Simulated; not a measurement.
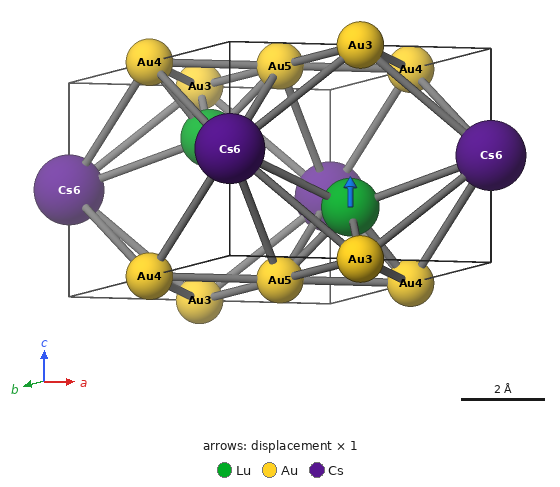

A relaxation of crystalline CsLu2Au3 (a generated structure, set up in P-3m1). The starting structure is drawn; blue arrows show the displacements (the part carried along by the change of the cell is left out), at their true length.

The picture is a ball-and-stick view of the cell of the calculation, seen from a free direction.

The start is a swapped structure.

Computed with an electronic-structure code, DFT, PAW plane waves, PBE.

Input
```yaml
crystal:
  lattice:
    - [6.351471, 0.0, 0.0]
    - [-3.175735, 5.500539, 0.0]
    - [0.0, 0.0, 5.263398]
  atoms:
    - { symbol: Lu, position: [0.6667, 0.3333, 0.3121] }
    - { symbol: Lu, position: [0.3333, 0.6667, 0.6879] }
    - { symbol: Au, position: [0.5, 0.0, 0.0] }
    - { symbol: Au, position: [0.0, 0.5, 0.0] }
    - { symbol: Au, position: [0.5, 0.5, 0.0] }
    - { symbol: Cs, position: [0.0, 0.0, 0.5] }
  symmetry: { tolerance: 0.0003 }
kpoints:
  mp_grid: { grid: [6, 6, 7], shift: [0, 0, 0] }
magnetization:
  spin_polarized: false
scf:
  occupations: { method: fermi_dirac }
  lower_state_search: "off"
hamiltonian:
  pseudopotentials: { kind: paw }
  xc: pbe
basis:
  ecutwfc: 420
  fft_grid_basis: typed
relax:
  max_steps: 60
  cell: { p_target: 0.0 }
  f_tol: 0.03
output:
  forces: true
  stress: true
  eigenvalues: true
  bader: true
  populations: true
  elf: true
  write_potential: true
  volumetric_format: npy
  dos:
    e_range: [-12, 8]
    de: 0.05
    projected: { site_lists: { Au: [Au], Cs: [Cs], Lu: [Lu] } }
checkpoint:
  read: saved_state
```

Launched with:
```bash
dft run input.yaml --threads 2 --pin off --max-ram 3584MiB --backend cpu --events-out ev --progress --plain --runs-dir out
```

What did the optimiser do to the structure, and how much energy did it gain?

The largest moves relative to the cell, 0.77 Å, are those of Lu1 and Lu2. Lu1 goes along +c. Au and Cs stay in place. The drawn cell changes as follows: a = b 6.351 → 7.093 Å (+11.7 %), c 5.263 → 4.122 Å (−21.7 %); the volume changes by −2.4 %. Near-neighbour distances that change, for instance: Lu1–Au3 4.058 → 2.905 Å, Cs6–Cs6 5.263 → 4.122 Å, Lu1–Au3 (another image) 2.462 → 2.905 Å, Au3–Au4 3.176 → 3.546 Å. New bonds form: Lu1–Au3 (4.06 → 2.91 Å), Lu1–Au4 (4.06 → 2.91 Å), Lu1–Au5 (4.06 → 2.91 Å), Lu2–Au3 (4.06 → 2.91 Å). Among the angles between lasting bonds that change: Cs6–Au3–Cs6 79.3° → 60.3°, Cs6–Au3–Cs6 100.7° → 119.7°, Au3–Lu1–Cs6 153.2° → 134.8°. The space group (tolerance 0.01 Å) goes from P-3m1 (No. 164) to P6/mmm (No. 191). After 10 accepted moves (12 points after the start) the energy has fallen by 5.390 eV per cell of the calculation. The largest force component goes from 6.1 to under 0.0001 eV/Å. The pressure goes from 10.44 to 0.02 GPa. The SCF was repeated twice at an unchanged geometry on a basis and grid sized afresh for the cell, which shifted the energy by 10.7 meV per cell of the calculation at most.

Run time: the run behind this (6 atoms in its input) needed 5.1 min on 2 threads of Arm Neoverse V2. The host was shared, and the program was a development build.
